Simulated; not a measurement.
H20CO9: several calculations on one system

Part 1: Relaxation

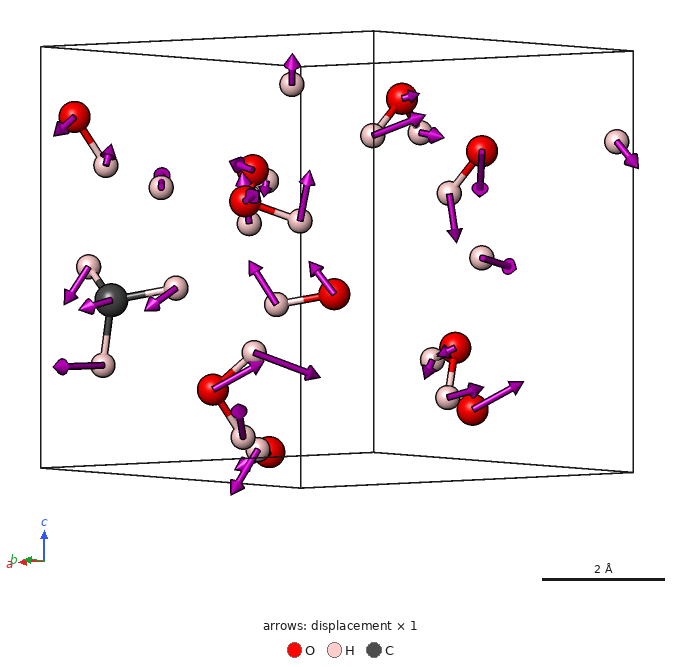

A relaxation of an amorphous cell of composition H$_{20}$CO$_{9}$. The starting structure is drawn; purple arrows show the displacements, at their true length.

Style: ball-and-stick. Shown: the cell of the calculation, from a free direction.

The cell holds 8 H2O + 1 CH3OH. The run prepares the start of a later molecular dynamics calculation, from a guessed geometry.

Computed with DFT PBE-D3(BJ), scalar-relativistic, plane waves, PAW. Set-up: plane-wave cutoff 420 eV; k-point mesh 1 × 1 × 1; occupations fermi dirac; smearing width 0.02 eV; no spin polarisation; atoms relaxed in a fixed cell; force threshold 0.3 eV/Å; at most 15 steps.

### What did the optimiser do to the structure, and how much energy did it gain?

The largest moves, 1.24 Å, are those of H atoms. By element the largest moves are H 1.24 Å, O 1.20 Å, C 0.67 Å. The cell stays as it was. Near-neighbour distances that change, for instance: H–O 0.969 → 0.996 Å, C–O 1.423 → 1.442 Å, C–H 1.097 → 1.102 Å. Bond angles that change, for instance: H–O–H 104.0° → 99.8°, H–O–H 104.0° → 100.5°, H–O–H 104.0° → 106.7°. Over 14 geometry steps the energy falls by 4.325 eV per cell of the calculation. The largest force component goes from 0.87 to 0.3 eV/Å.

Limits of the set-up: the program's low-accuracy preset was used; the periodic images lie only 7.0 Å apart, so the values are limited by the cell's size.

Part 2: Dynamics

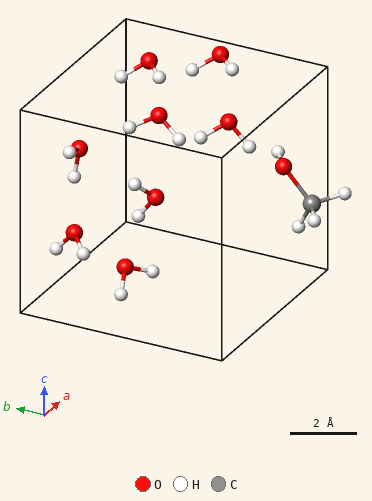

Starting frame of a dynamics run of a periodic cell with 8 H2O + 1 CH3OH at 0.866 g/cm³. Style: ball-and-stick. Shown: the simulation cell, from a free direction.

Theory: DFT PBE-D3(BJ), scalar-relativistic, plane waves, PAW.

Input
```yaml
accuracy: low
crystal:
  lattice:
    - [6.963758, 0.0, 0.0]
    - [0.0, 6.963758, 0.0]
    - [0.0, 0.0, 6.963758]
  atoms:
    - { symbol: O, position: [0.14692005, 0.40381107, 0.63772923] }
    - { symbol: H, position: [0.05637762, 0.46051022, 0.72918648] }
    - { symbol: H, position: [0.14830466, 0.48988757, 0.52487146] }
    - { symbol: O, position: [0.15598455, 0.55927704, 0.25377985] }
    - { symbol: H, position: [0.04082827, 0.51983362, 0.17979588] }
    - { symbol: H, position: [0.25706144, 0.47578197, 0.20586937] }
    - { symbol: O, position: [0.84881416, 0.45051529, 0.01506239] }
    - { symbol: H, position: [0.77919865, 0.55328586, -0.05368161] }
    - { symbol: H, position: [0.75633252, 0.34332353, 0.00791712] }
    - { symbol: O, position: [0.40567179, 0.91796594, 0.64024597] }
    - { symbol: H, position: [0.39720889, 0.93861335, 0.50009173] }
    - { symbol: H, position: [0.27225483, 0.89630393, 0.68681231] }
    - { symbol: O, position: [0.69147587, 0.67278576, 0.73280273] }
    - { symbol: H, position: [0.58215844, 0.76153931, 0.70227886] }
    - { symbol: H, position: [0.67196966, 0.56235019, 0.64968649] }
    - { symbol: O, position: [1.03853159, 0.9038037, 0.79190049] }
    - { symbol: H, position: [0.9757992, 1.00856934, 0.71779134] }
    - { symbol: H, position: [0.94105386, 0.80283369, 0.77810742] }
    - { symbol: O, position: [0.47391169, 0.2125721, 0.90723388] }
    - { symbol: H, position: [0.38437198, 0.30424169, 0.84881657] }
    - { symbol: H, position: [0.47789588, 0.1121194, 0.80621164] }
    - { symbol: O, position: [0.38159431, 0.9299227, 0.23414715] }
    - { symbol: H, position: [0.28601289, 0.83485395, 0.19537197] }
    - { symbol: H, position: [0.38951001, 1.02417836, 0.12988929] }
    - { symbol: C, position: [0.87890189, 1.01270522, 0.36948607] }
    - { symbol: O, position: [0.8632317, 1.14493628, 0.52811528] }
    - { symbol: H, position: [0.74516235, 0.93031641, 0.3652732] }
    - { symbol: H, position: [0.97633295, 1.23157006, 0.5303031] }
    - { symbol: H, position: [0.8964268, 1.08806707, 0.23136499] }
    - { symbol: H, position: [0.99994701, 0.91250068, 0.38930914] }
basis:
  ecutwfc: 420.0
kpoints:
  mp_grid: { grid: [1, 1, 1] }
hamiltonian:
  xc: pbe
  dispersion: d3bj
scf:
  occupations: { method: fermi_dirac, width: 0.02 }
  lower_state_search: "off"
md:
  timestep: 0.5
  n_steps: 300
  ensemble: nvt_langevin
  temperature: 350.0
  initial_velocities: maxwell_boltzmann
  seed: 584277
  friction: 0.02
```

Command:
```bash
dft run input.yaml --threads 1 --pin off --max-ram 3072MiB --backend cpu --events-out ev --progress --plain --runs-dir out
```

Question: What does the trajectory do?

Answer: Over the second half the temperature averages 351 K (spread ±38 K). The potential energy still changes at the end, so equilibrium isn't shown. The potential energy in the second half lies on average 38.0 meV per atom above the first frame. Root-mean-square distances from the starting positions over the second half, with the common drift of all atoms taken out: H 0.58 Å, O 0.56 Å, C 0.44 Å. The heavy atoms stay within a fraction of a molecule's size of their starting places; so short a run doesn't tell a liquid from a solid.

Along the run (each row but the first and the last is the mean over the interval that it begins):

| time (fs) | potential energy (meV/atom) | T (K) |
| --- | --- | --- |
| 0.0 | 0.0 | 338 |
| 18.5 | 23.0 | 275 |
| 37.0 | 31.8 | 281 |
| 55.5 | 35.3 | 353 |
| 74.0 | 42.5 | 322 |
| 92.5 | 39.1 | 384 |
| 111.0 | 35.7 | 359 |
| 129.5 | 35.7 | 330 |
| 148.0 | 32.7 | 385 |

The paths of the atoms:

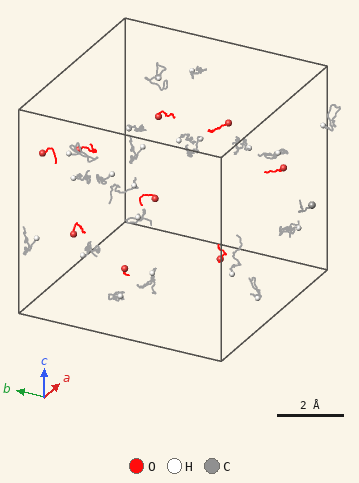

Limits of the set-up: the program's low-accuracy preset was used; the periodic images lie only 7.0 Å apart, so the values are limited by the cell's size.

Cost: 2.8 min on 1 thread of AMD EPYC 9R45 96-Core Processor (Zen 5), with other jobs on the host, peak memory 0.46 GiB.

Part 3: Dynamics

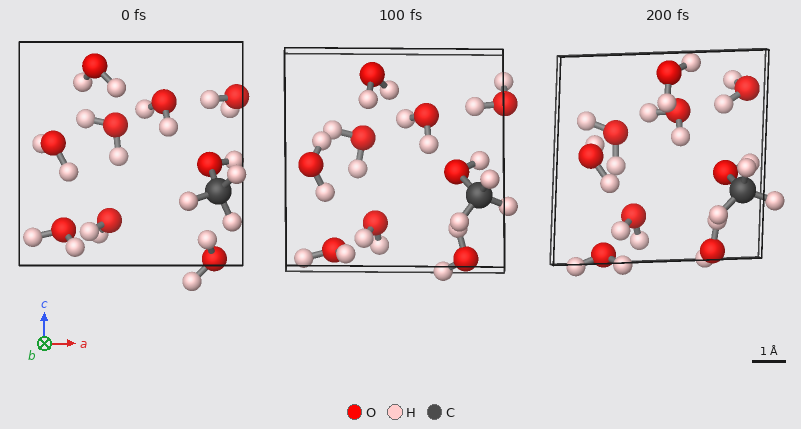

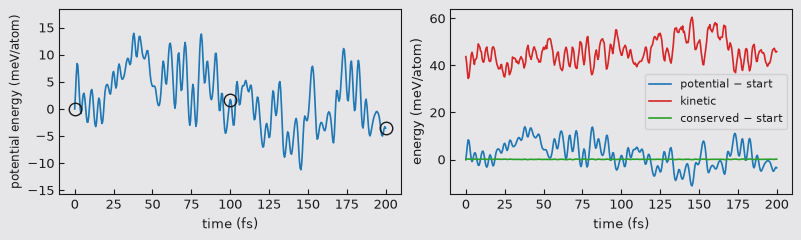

Molecular dynamics of a periodic cell with 8 H2O + 1 CH3OH at 0.866 g/cm³, 200 fs long. It starts from the last geometry of an earlier run, with fresh velocities. Frames and the history of the run. A ball-and-stick model of the simulation cell, seen along the b axis. Atoms that leave the cell re-enter on the other side.

Computed with DFT PBE-D3(BJ), scalar-relativistic, plane waves, PAW. Set-up: plane-wave cutoff 420 eV; k-point mesh 1 × 1 × 1; Fermi-Dirac smearing 0.02 eV; low-accuracy preset; Langevin thermostat and barostat (NPT); set temperature 350 K; time step 0.5 fs; friction 0.01 per fs; target pressure 0 GPa.

Q: What do the frames and curves show?

A: The mean temperature in the second half is 368 K (standard deviation 43 K). The potential energy in the second half lies on average 0.5 meV per atom below the first frame. The mean pressure there is 0.5 GPa. The volume ends −22.2 % from the start. Root-mean-square distances from the starting positions over the second half, with the common drift of all atoms taken out: H 0.83 Å, O 0.59 Å, C 0.14 Å. The heavy atoms stay within a fraction of a molecule's size of their starting places; so short a run doesn't tell a liquid from a solid.

Limits of the set-up: the program's low-accuracy preset was used; the periodic images lie only 7.0 Å apart, so the values are limited by the cell's size.

Cost: 4.9 min on 1 thread of AMD EPYC 9R45 96-Core Processor (Zen 5) (shared host), peak memory 0.48 GiB.
